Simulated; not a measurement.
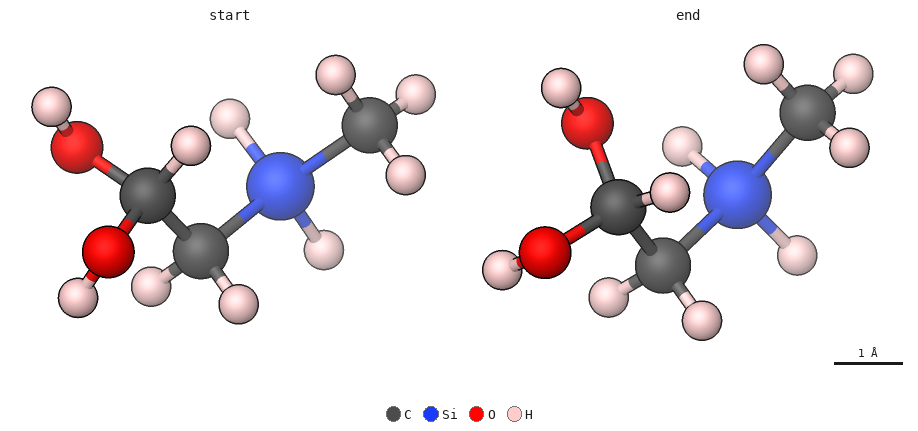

The structure of C₃H₁₀O₂Si before (left) and after (right) a relaxation, at one scale.

A ball-and-stick model, seen at a tilt.

The run prepares the start of a later molecular dynamics calculation, from a guessed geometry.

All numbers below come from an electronic-structure code, RKS PBE-D4/STO-3G. Settings: no spin polarisation; force threshold 0.02 eV/Å; at most 40 steps.

Q: Describe what moved and what it gained.

A: Over 14 geometry steps the energy falls by 1.233 eV. Largest force component: 5.9 eV/Å at the start, 0.019 eV/Å at the end. The atom that moves furthest after the best rigid fit is an O atom (0.84 Å). Largest moves by element: O 0.84 Å, H 0.83 Å, C 0.36 Å, Si 0.14 Å. Some distances before and after: C–C 1.458 → 1.572 Å, C–O 1.383 → 1.481 Å, H–O 0.960 → 1.039 Å, C–H 1.036 → 1.103 Å. Among the angles between lasting bonds that change: C–C–O 116.6° → 105.3°, C–O–H 109.1° → 100.7°, O–C–O 106.2° → 112.2°. Among other motions, groups turn about C–C by about 30°.

Limits of the set-up: STO-3G is a minimal basis, so the numbers are rough.

Run time: the PBE-D4/STO-3G relaxation behind this (16 atoms in its input) took 52 s of wall time on one thread of Intel Xeon Platinum 8259CL (Skylake/Cascade Lake), with a peak memory of 0.13 GiB. The host was shared, and the program was a development build.
